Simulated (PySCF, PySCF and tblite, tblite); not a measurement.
# C5H6O: conformers and averaged spectra

Aim: find the conformers of C5H6O (`C=CC(=O)C=C`), weigh them, and average their properties.

Computed with tblite 0.8.0 (tight binding) and PySCF 2.14.0 (DFT, with response routines of our own); each step states its level. Atoms count from 0 throughout.

### 1 The molecule as given

12 atoms, charge 0, multiplicity 1; geometry from: MMFF94s geometry.

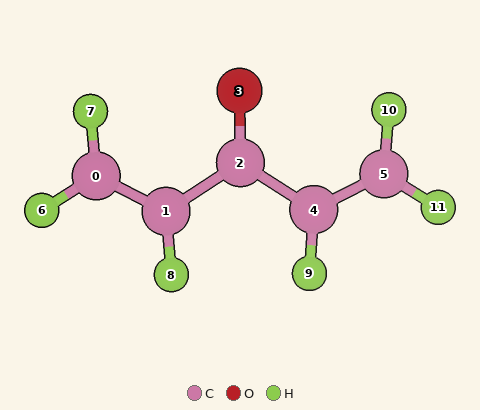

The starting geometry (carbon pink, oxygen red, hydrogen green), atoms numbered.

### 2 GFN2-xTB relaxation, conformer 1

Job settings and geometry (Å):

```
{"job": {"xc": "GFN2-xTB", "basis": "xTB", "kind": "relax"}, "charge": 0, "multiplicity": 1}
C     -2.412300     0.141500     0.425900
C     -1.291200    -0.171100    -0.218000
C      0.041900     0.168500     0.389000
O      0.143900     0.760900     1.449100
C      1.203300    -0.246800    -0.423300
C      2.444500     0.007800    -0.010800
H     -3.387000    -0.101200    -0.001000
H     -2.403900     0.666000     1.387600
H     -1.305300    -0.693600    -1.159300
H      1.026700    -0.756900    -1.365100
H      2.633800     0.518700     0.931000
H      3.306800    -0.294400    -0.593800
```

Command:

```bash
$ OMP_NUM_THREADS=1 python ens_run.py task.json out
```

One launch serves the whole session.

Output:

```text
step      E/eV     max force
  0    -482.77915    0.887
  1    -482.80059    0.330
  2    -482.80649    0.262
  3    -482.80862    0.114
  4    -482.80930    0.074
  5    -482.80977    0.076
  6    -482.81023    0.097
  7    -482.81069    0.056
  8    -482.81097    0.046
  9    -482.81108    0.033
 10    -482.81108    0.033
 11    -482.81113    0.023
 12    -482.81125    0.024
 13    -482.81128    0.020
 14    -482.81132    0.015
 15    -482.81134    0.017
 16    -482.81137    0.015
 17    -482.81139    0.011
 18    -482.81140    0.009
 19    -482.81141    0.008
 20    -482.81142    0.006
 21    -482.81142    0.004
```

Relaxing gained 0.032 eV and moved the atoms by 0.02 Å on average (rms).

**GFN2-xTB relaxation, conformer 2**

Job settings and geometry (Å):

```
{"job": {"xc": "GFN2-xTB", "basis": "xTB", "kind": "relax"}, "charge": 0, "multiplicity": 1}
C      2.245300     0.288300    -0.378400
C      0.950100    -0.014500    -0.413900
C      0.114000     0.118300     0.801000
O      0.590000     0.438400     1.875900
C     -1.336200    -0.166500     0.692000
C     -2.050700    -0.266600    -0.430400
H      2.883800     0.193700    -1.241100
H      2.697500     0.646600     0.540400
H      0.479700    -0.385500    -1.319400
H     -1.823000    -0.252600     1.666400
H     -1.632100    -0.152900    -1.431900
H     -3.112400    -0.451600    -0.389100
```

Output:

```text
step      E/eV     max force
  0    -482.75175    0.488
  1    -482.75785    0.248
  2    -482.76062    0.199
  3    -482.76164    0.074
  4    -482.76188    0.046
  5    -482.76202    0.035
  6    -482.76209    0.031
  7    -482.76215    0.021
  8    -482.76218    0.017
  9    -482.76221    0.016
 10    -482.76226    0.029
 11    -482.76232    0.024
 12    -482.76239    0.023
 13    -482.76246    0.025
 14    -482.76254    0.028
 15    -482.76264    0.027
 16    -482.76272    0.021
 17    -482.76278    0.021
 18    -482.76284    0.027
 19    -482.76291    0.028
 20    -482.76301    0.029
 21    -482.76310    0.032
 22    -482.76320    0.030
 23    -482.76334    0.037
 24    -482.76358    0.055
 25    -482.76400    0.082
 26    -482.76455    0.089
 27    -482.76510    0.074
 28    -482.76554    0.061
 29    -482.76586    0.056
 30    -482.76617    0.064
 31    -482.76640    0.049
 32    -482.76658    0.037
 33    -482.76671    0.032
 34    -482.76687    0.026
 35    -482.76697    0.026
 36    -482.76710    0.027
 37    -482.76720    0.029
 38    -482.76735    0.033
 39    -482.76751    0.034
 40    -482.76764    0.024
 41    -482.76770    0.017
 42    -482.76774    0.017
 43    -482.76778    0.018
 44    -482.76784    0.022
 45    -482.76788    0.019
 46    -482.76792    0.018
 47    -482.76796    0.018
 48    -482.76799    0.015
 49    -482.76801    0.015
 50    -482.76803    0.014
 51    -482.76805    0.010
 52    -482.76806    0.008
 53    -482.76807    0.009
 54    -482.76808    0.008
 55    -482.76808    0.006
 56    -482.76809    0.006
 57    -482.76809    0.007
 58    -482.76810    0.007
 59    -482.76810    0.005
 60    -482.76810    0.005
 61    -482.76811    0.005
 62    -482.76811    0.006
 63    -482.76812    0.007
 64    -482.76812    0.009
 65    -482.76814    0.010
 66    -482.76816    0.013
 67    -482.76819    0.015
 68    -482.76822    0.020
 69    -482.76826    0.025
 70    -482.76832    0.026
 71    -482.76837    0.022
 72    -482.76840    0.016
 73    -482.76842    0.013
 74    -482.76843    0.009
 75    -482.76843    0.010
 76    -482.76844    0.004
 77    -482.76844    0.002
```

The energy fell by 0.017 eV, and the atoms moved 0.15 Å (root mean square).

**GFN2-xTB relaxation, conformer 3**

Job settings and geometry (Å):

```
{"job": {"xc": "GFN2-xTB", "basis": "xTB", "kind": "relax"}, "charge": 0, "multiplicity": 1}
C      1.360200    -0.653100    -0.968200
C      1.320000     0.344300    -0.076000
C      0.133000     1.115900     0.334000
O      0.253100     2.298300     0.669800
C     -1.232500     0.508600     0.322600
C     -1.516300    -0.780400     0.536700
H      2.292400    -1.126800    -1.226600
H      0.471700    -0.985200    -1.488300
H      2.253300     0.693900     0.381300
H     -2.039600     1.228400     0.192900
H     -0.748000    -1.521400     0.742400
H     -2.546100    -1.123200     0.553200
```

Output:

```text
step      E/eV     max force
  0    -482.69649    1.326
  1    -482.71346    1.364
  2    -482.72941    0.274
  3    -482.73307    0.179
  4    -482.73618    0.189
  5    -482.73718    0.124
  6    -482.73843    0.144
  7    -482.74017    0.163
  8    -482.74104    0.083
  9    -482.74190    0.068
 10    -482.74273    0.098
 11    -482.74380    0.140
 12    -482.74493    0.134
 13    -482.74601    0.096
 14    -482.74693    0.108
 15    -482.74771    0.114
 16    -482.74834    0.065
 17    -482.74877    0.055
 18    -482.74916    0.077
 19    -482.74969    0.103
 20    -482.75035    0.082
 21    -482.75097    0.081
 22    -482.75137    0.058
 23    -482.75165    0.074
 24    -482.75193    0.070
 25    -482.75219    0.039
 26    -482.75219    0.039
 27    -482.75229    0.038
 28    -482.75237    0.028
 29    -482.75240    0.018
 30    -482.75246    0.034
 31    -482.75249    0.022
 32    -482.75251    0.014
 33    -482.75253    0.017
 34    -482.75256    0.029
 35    -482.75259    0.024
 36    -482.75261    0.015
 37    -482.75265    0.018
 38    -482.75269    0.034
 39    -482.75274    0.039
 40    -482.75279    0.028
 41    -482.75284    0.019
 42    -482.75289    0.022
 43    -482.75293    0.025
 44    -482.75297    0.021
 45    -482.75300    0.017
 46    -482.75304    0.027
 47    -482.75307    0.018
 48    -482.75308    0.010
 49    -482.75309    0.011
 50    -482.75310    0.023
 51    -482.75312    0.027
 52    -482.75313    0.016
 53    -482.75314    0.005
 54    -482.75314    0.005
 55    -482.75314    0.009
 56    -482.75314    0.011
 57    -482.75314    0.005
 58    -482.75315    0.002
```

Relaxing gained 0.057 eV and moved the atoms by 0.09 Å on average (rms).

### 3 DFT optimisation, start 1: PBE0-D3(BJ)/def2-SVP

Job settings and geometry (Å):

```
{"job": {"kind": "geom", "xc": "PBE0", "basis": "def2-SVP", "d3": "d3bj", "grid": 1, "maxiter": 40}, "charge": 0, "multiplicity": 1}
C     -2.415746     0.141580     0.417033
C     -1.283927    -0.170790    -0.201525
C      0.033063     0.173061     0.382977
O      0.207384     0.280598     1.580759
C      1.121856     0.376239    -0.600719
C      2.389815     0.145211    -0.284108
H     -3.384812    -0.097166     0.012988
H     -2.385991     0.655278     1.364724
H     -1.281457    -0.685615    -1.151684
H      0.837885     0.720040    -1.585118
H      2.642510    -0.197399     0.706724
H      3.198515     0.285872    -0.981034
```

Output:

```text
step      E/eV     max force
  0     -7314.43200   0.6093
  1     -7314.50802   0.1487
  2     -7314.52817   0.4137
  3     -7314.53762   0.5709
  4     -7314.55977   0.4935
  5     -7314.56434   0.8474
  6     -7314.57729   0.3862
  7     -7314.57695   0.5566
  8     -7314.58628   0.1162
  9     -7314.58788   0.1822
 10     -7314.58950   0.1422
 11     -7314.58995   0.1507
 12     -7314.59099   0.0689
 13     -7314.59092   0.0663
 14     -7314.59111   0.0205
```

Wall time 64 s (1 thread of Arm Neoverse V1, shared host); peak memory 0.5 GiB.

Gain 0.159 eV; displacement 0.38 Å root mean square.

### 4 DFT optimisation, start 2: PBE0-D3(BJ)/def2-SVP

Job settings and geometry (Å):

```
{"job": {"kind": "geom", "xc": "PBE0", "basis": "def2-SVP", "d3": "d3bj", "grid": 1, "maxiter": 40}, "charge": 0, "multiplicity": 1}
C      2.214619     0.308462    -0.407184
C      0.959441    -0.120995    -0.373792
C      0.111184     0.095748     0.820959
O      0.379086     0.928900     1.663938
C     -1.091306    -0.758503     0.959129
C     -1.772500    -1.289445    -0.046402
H      2.858425     0.157259    -1.256985
H      2.627289     0.835417     0.438438
H      0.521235    -0.658315    -1.201058
H     -1.442551    -0.859711     1.977814
H     -1.481956    -1.161338    -1.076124
H     -2.672450    -1.857737     0.121711
```

Output:

```text
step      E/eV     max force
  0     -7314.45703   0.6068
  1     -7314.52257   0.6464
  2     -7314.54150   0.4320
  3     -7314.53587   0.4817
  4     -7314.54464   0.3995
  5     -7314.55241   0.3210
  6     -7314.55299   0.3178
  7     -7314.55506   0.2284
  8     -7314.55574   0.1247
  9     -7314.55666   0.0696
 10     -7314.55684   0.0399
 11     -7314.55696   0.0366
 12     -7314.55711   0.0487
 13     -7314.55715   0.0475
 14     -7314.55732   0.0311
 15     -7314.55746   0.0238
```

Run time: 69 s. Hardware: 1 thread of Arm Neoverse V1, shared host; peak memory 0.51 GiB.

The energy fell by 0.100 eV, and the atoms moved 0.25 Å (root mean square).

### 5 DFT optimisation, start 3: PBE0-D3(BJ)/def2-SVP

Job settings and geometry (Å):

```
{"job": {"kind": "geom", "xc": "PBE0", "basis": "def2-SVP", "d3": "d3bj", "grid": 1, "maxiter": 40}, "charge": 0, "multiplicity": 1}
C      1.290725    -0.631109    -0.955408
C      1.302078     0.321682    -0.034041
C      0.126686     1.142258     0.336649
O      0.254775     2.300581     0.678775
C     -1.209703     0.507640     0.276952
C     -1.445740    -0.770858     0.535073
H      2.188240    -1.159220    -1.232975
H      0.391788    -0.903599    -1.483720
H      2.225404     0.625159     0.441680
H     -2.023021     1.198337     0.097057
H     -0.653688    -1.460347     0.777320
H     -2.446346    -1.171210     0.536610
```

Output:

```text
step      E/eV     max force
  0     -7314.42342   0.6014
  1     -7314.47816   0.1837
  2     -7314.47998   0.0646
  3     -7314.48057   0.0376
  4     -7314.48072   0.0455
  5     -7314.48071   0.0124
```

Wall time 26 s (1 thread of Arm Neoverse V1, shared host); peak memory 0.52 GiB.

Gain 0.057 eV; displacement 0.10 Å root mean square.

### 6 Shieldings, conformer 1: KT3/pcSseg-2

Job settings and geometry (Å):

```
{"job": {"xc": "KT3", "basis": "pcSseg-2", "kind": "nmr", "pop": true}, "charge": 0, "multiplicity": 1}
C     -2.427710     0.080560     0.496432
C     -1.342331     0.052899    -0.282545
C      0.022403     0.157122     0.305987
O      0.197109     0.259856     1.504059
C      1.161038     0.131830    -0.655042
C      2.421591     0.227972    -0.224082
H     -3.437933     0.007988     0.087689
H     -2.305733     0.178689     1.579600
H     -1.426725    -0.043373    -1.369770
H      0.932199     0.034918    -1.720981
H      2.612770     0.324798     0.849134
H      3.272417     0.213651    -0.909465
```

Output:

```text
coarse grid: 10240 points
cycle   1  E = -273.4009088240  dE =  6.664e-01  |g| = 9.500e-01  |ddm| = 2.543e+00
cycle   2  E = -271.0840958901  dE =  2.317e+00  |g| = 2.756e+00  |ddm| = 4.034e+00
cycle   3  E = -273.4742472639  dE = -2.390e+00  |g| = 6.309e-01  |ddm| = 3.924e+00
cycle   4  E = -273.5747781059  dE = -1.005e-01  |g| = 2.328e-01  |ddm| = 6.104e-01
cycle   5  E = -273.5737176616  dE =  1.060e-03  |g| = 2.317e-01  |ddm| = 2.849e-01
cycle   6  E = -273.5888905075  dE = -1.517e-02  |g| = 3.223e-02  |ddm| = 1.949e-01
cycle   7  E = -273.5891692345  dE = -2.787e-04  |g| = 7.064e-03  |ddm| = 2.603e-02
cycle   8  E = -273.5891789488  dE = -9.714e-06  |g| = 3.096e-03  |ddm| = 1.019e-02
final grid: 99480 points
cycle   9  E = -273.6015953318  dE = -3.689e-04  |g| = 8.196e-03  |ddm| = 2.090e-01
cycle  10  E = -273.6015205451  dE =  7.479e-05  |g| = 2.101e-02  |ddm| = 1.579e-02
cycle  11  E = -273.6016053627  dE = -8.482e-05  |g| = 2.783e-03  |ddm| = 1.533e-02
cycle  12  E = -273.6016070690  dE = -1.706e-06  |g| = 1.101e-03  |ddm| = 4.016e-03
cycle  13  E = -273.6016072909  dE = -2.220e-07  |g| = 5.946e-04  |ddm| = 1.264e-03
cycle  14  E = -273.6016073834  dE = -9.250e-08  |g| = 1.754e-04  |ddm| = 4.896e-04
cycle  15  E = -273.6016073919  dE = -8.468e-09  |g| = 4.553e-05  |ddm| = 1.546e-04
cycle  16  E = -273.6016073924  dE = -4.716e-10  |g| = 1.913e-05  |ddm| = 4.086e-05
converged SCF energy = -273.6016073924

GIAO shielding tensors (ppm)
atom      isotropic    diamagn.    paramagn.     s11        s22        s33       span
  0 C       50.743     253.638    -202.895    -58.546     39.604    171.172    229.718
  1 C       46.685     257.425    -210.739    -58.756     62.748    136.065    194.821
  2 C        3.307     250.383    -247.076    -77.947     -5.881     93.750    171.696
  3 O     -187.471     398.841    -586.312   -676.523   -309.702    423.812   1100.335
  4 C       46.747     257.462    -210.715    -58.721     62.854    136.107    194.827
  5 C       50.798     253.736    -202.938    -58.495     39.762    171.126    229.621
  6 H       25.628      28.339      -2.711     23.507     25.533     27.843      4.336
  7 H       24.512      31.754      -7.241     22.495     23.651     27.391      4.896
  8 H       24.792      32.276      -7.484     21.614     24.200     28.562      6.948
  9 H       24.795      32.317      -7.522     21.616     24.203     28.567      6.951
 10 H       24.513      31.782      -7.269     22.498     23.648     27.393      4.895
 11 H       25.624      28.403      -2.778     23.511     25.523     27.838      4.327
```

It took 56 s on 1 thread of Arm Neoverse V1, shared host; peak memory 1 GiB.

In short: HOMO -6.01 eV, LUMO -3.21 eV; dipole 2.39 D.

### 7 Single-point energy, conformer 1: PBE0/def2-TZVP

The job, as its differences from that of step 6:

```diff
@@ -1,2 +1,2 @@
-{"job": {"xc": "KT3", "basis": "pcSseg-2", "kind": "nmr", "pop": true}, "charge": 0, "multiplicity": 1}
+{"job": {"xc": "PBE0", "basis": "def2-TZVP", "kind": "sp"}, "charge": 0, "multiplicity": 1}
 C     -2.427710     0.080560     0.496432
```

Output:

```text
coarse grid: 10240 points
cycle   1  E = -268.9723325879  dE =  7.627e-01  |g| = 8.053e-01  |ddm| = 2.680e+00
cycle   2  E = -268.4941154598  dE =  4.782e-01  |g| = 1.731e+00  |ddm| = 3.692e+00
cycle   3  E = -269.0967114294  dE = -6.026e-01  |g| = 1.781e-01  |ddm| = 3.125e+00
cycle   4  E = -269.1038477135  dE = -7.136e-03  |g| = 6.357e-02  |ddm| = 1.648e-01
cycle   5  E = -269.1047922588  dE = -9.445e-04  |g| = 9.683e-03  |ddm| = 4.861e-02
cycle   6  E = -269.1048095502  dE = -1.729e-05  |g| = 3.776e-03  |ddm| = 6.980e-03
cycle   7  E = -269.1048126551  dE = -3.105e-06  |g| = 9.382e-04  |ddm| = 5.313e-03
final grid: 99480 points
cycle   8  E = -269.0935529381  dE = -3.580e-05  |g| = 1.166e-02  |ddm| = 9.437e-02
cycle   9  E = -269.0934772428  dE =  7.570e-05  |g| = 2.306e-02  |ddm| = 2.533e-02
cycle  10  E = -269.0935793738  dE = -1.021e-04  |g| = 2.266e-03  |ddm| = 2.003e-02
cycle  11  E = -269.0935804264  dE = -1.053e-06  |g| = 3.325e-04  |ddm| = 2.395e-03
cycle  12  E = -269.0935804369  dE = -1.045e-08  |g| = 2.638e-04  |ddm| = 4.605e-04
cycle  13  E = -269.0935804552  dE = -1.834e-08  |g| = 1.891e-05  |ddm| = 2.104e-04
cycle  14  E = -269.0935804553  dE = -7.088e-11  |g| = 7.744e-06  |ddm| = 2.159e-05
converged SCF energy = -269.0935804553
```

Run time: 9.6 s. Hardware: 1 thread of Arm Neoverse V1, shared host; peak memory 0.93 GiB.

Key values: HOMO -7.44 eV, LUMO -2.32 eV; dipole 2.47 D.

### 8 Shieldings, conformer 2: KT3/pcSseg-2

Job settings and geometry (Å):

```
{"job": {"xc": "KT3", "basis": "pcSseg-2", "kind": "nmr", "pop": false}, "charge": 0, "multiplicity": 1}
C      2.193864     0.407708    -0.448555
C      0.981588    -0.148660    -0.376802
C      0.184169    -0.046790     0.878812
O      0.620153     0.526162     1.858660
C     -1.170250    -0.654233     0.934693
C     -1.784173    -1.328513    -0.043266
H      2.802980     0.352866    -1.353759
H      2.593049     0.936214     0.422796
H      0.562451    -0.679703    -1.234740
H     -1.662665    -0.502607     1.900017
H     -1.323871    -1.503577    -1.019154
H     -2.786777    -1.739124     0.101743
```

Output:

```text
coarse grid: 10240 points
cycle   1  E = -273.4015298763  dE =  6.685e-01  |g| = 9.440e-01  |ddm| = 2.564e+00
cycle   2  E = -270.2980644122  dE =  3.103e+00  |g| = 2.839e+00  |ddm| = 4.956e+00
cycle   3  E = -273.3656415027  dE = -3.068e+00  |g| = 8.761e-01  |ddm| = 4.874e+00
cycle   4  E = -273.5708458473  dE = -2.052e-01  |g| = 2.711e-01  |ddm| = 6.122e-01
cycle   5  E = -273.5551193266  dE =  1.573e-02  |g| = 3.358e-01  |ddm| = 3.235e-01
cycle   6  E = -273.5878572169  dE = -3.274e-02  |g| = 5.496e-02  |ddm| = 2.922e-01
cycle   7  E = -273.5884124403  dE = -5.552e-04  |g| = 2.493e-02  |ddm| = 5.207e-02
cycle   8  E = -273.5885331449  dE = -1.207e-04  |g| = 1.066e-02  |ddm| = 2.023e-02
cycle   9  E = -273.5885564490  dE = -2.330e-05  |g| = 5.945e-03  |ddm| = 9.745e-03
cycle  10  E = -273.5885660101  dE = -9.561e-06  |g| = 1.143e-03  |ddm| = 5.663e-03
final grid: 99480 points
cycle  11  E = -273.6013391694  dE = -3.623e-04  |g| = 8.116e-03  |ddm| = 2.181e-01
cycle  12  E = -273.6012595011  dE =  7.967e-05  |g| = 2.102e-02  |ddm| = 2.625e-02
cycle  13  E = -273.6013482061  dE = -8.870e-05  |g| = 3.056e-03  |ddm| = 2.116e-02
cycle  14  E = -273.6013501851  dE = -1.979e-06  |g| = 1.284e-03  |ddm| = 2.937e-03
cycle  15  E = -273.6013505563  dE = -3.712e-07  |g| = 5.445e-04  |ddm| = 1.071e-03
cycle  16  E = -273.6013506332  dE = -7.694e-08  |g| = 1.262e-04  |ddm| = 4.847e-04
cycle  17  E = -273.6013506382  dE = -4.992e-09  |g| = 3.102e-05  |ddm| = 1.621e-04
cycle  18  E = -273.6013506384  dE = -2.110e-10  |g| = 1.066e-05  |ddm| = 2.615e-05
converged SCF energy = -273.6013506384

GIAO shielding tensors (ppm)
atom      isotropic    diamagn.    paramagn.     s11        s22        s33       span
  0 C       52.186     253.963    -201.777    -56.705     41.108    172.154    228.859
  1 C       55.867     260.350    -204.482    -57.824     65.229    160.197    218.022
  2 C        1.824     249.688    -247.864    -78.301    -12.000     95.774    174.075
  3 O     -244.679     396.363    -641.041   -775.459   -324.924    366.347   1141.806
  4 C       40.382     253.359    -212.977    -57.722     52.612    126.255    183.976
  5 C       55.491     254.782    -199.292    -53.942     56.029    164.386    218.328
  6 H       25.622      29.671      -4.049     23.514     25.402     27.949      4.435
  7 H       24.592      31.509      -6.917     22.710     23.567     27.500      4.791
  8 H       24.195      35.291     -11.096     20.617     22.545     29.423      8.807
  9 H       24.957      29.176      -4.219     22.284     24.165     28.421      6.136
 10 H       25.159      33.940      -8.780     23.352     24.402     27.725      4.373
 11 H       25.383      27.647      -2.263     23.485     24.813     27.850      4.365
```

It took 57 s on 1 thread of Arm Neoverse V1, shared host; peak memory 0.97 GiB.

In short: HOMO -6.04 eV, LUMO -3.08 eV; dipole 2.96 D.

### 9 Single-point energy, conformer 2: PBE0/def2-TZVP

The job, as its differences from that of step 8:

```diff
@@ -1,2 +1,2 @@
-{"job": {"xc": "KT3", "basis": "pcSseg-2", "kind": "nmr", "pop": false}, "charge": 0, "multiplicity": 1}
+{"job": {"xc": "PBE0", "basis": "def2-TZVP", "kind": "sp"}, "charge": 0, "multiplicity": 1}
 C      2.193864     0.407708    -0.448555
```

Output:

```text
coarse grid: 10240 points
cycle   1  E = -268.9722034996  dE =  7.667e-01  |g| = 8.004e-01  |ddm| = 2.681e+00
cycle   2  E = -268.5015034176  dE =  4.707e-01  |g| = 1.713e+00  |ddm| = 4.243e+00
cycle   3  E = -269.0953503456  dE = -5.938e-01  |g| = 1.842e-01  |ddm| = 3.644e+00
cycle   4  E = -269.1029278139  dE = -7.577e-03  |g| = 6.971e-02  |ddm| = 1.721e-01
cycle   5  E = -269.1039918335  dE = -1.064e-03  |g| = 2.210e-02  |ddm| = 6.521e-02
cycle   6  E = -269.1041037343  dE = -1.119e-04  |g| = 6.769e-03  |ddm| = 1.809e-02
cycle   7  E = -269.1041143742  dE = -1.064e-05  |g| = 2.023e-03  |ddm| = 6.680e-03
cycle   8  E = -269.1041151772  dE = -8.030e-07  |g| = 7.163e-04  |ddm| = 2.527e-03
final grid: 99480 points
cycle   9  E = -269.0930572336  dE = -3.384e-05  |g| = 1.101e-02  |ddm| = 7.259e-02
cycle  10  E = -269.0929880244  dE =  6.921e-05  |g| = 2.179e-02  |ddm| = 2.456e-02
cycle  11  E = -269.0930807657  dE = -9.274e-05  |g| = 2.288e-03  |ddm| = 2.026e-02
cycle  12  E = -269.0930818385  dE = -1.073e-06  |g| = 3.538e-04  |ddm| = 2.666e-03
cycle  13  E = -269.0930818582  dE = -1.976e-08  |g| = 2.189e-04  |ddm| = 4.150e-04
cycle  14  E = -269.0930818704  dE = -1.218e-08  |g| = 2.830e-05  |ddm| = 1.808e-04
cycle  15  E = -269.0930818706  dE = -1.550e-10  |g| = 1.342e-05  |ddm| = 2.731e-05
converged SCF energy = -269.0930818706
```

It took 10 s on 1 thread of Arm Neoverse V1, shared host; peak memory 0.92 GiB.

This run: HOMO -7.47 eV, LUMO -2.16 eV; dipole 3.04 D.

[end of part 1 of 3]
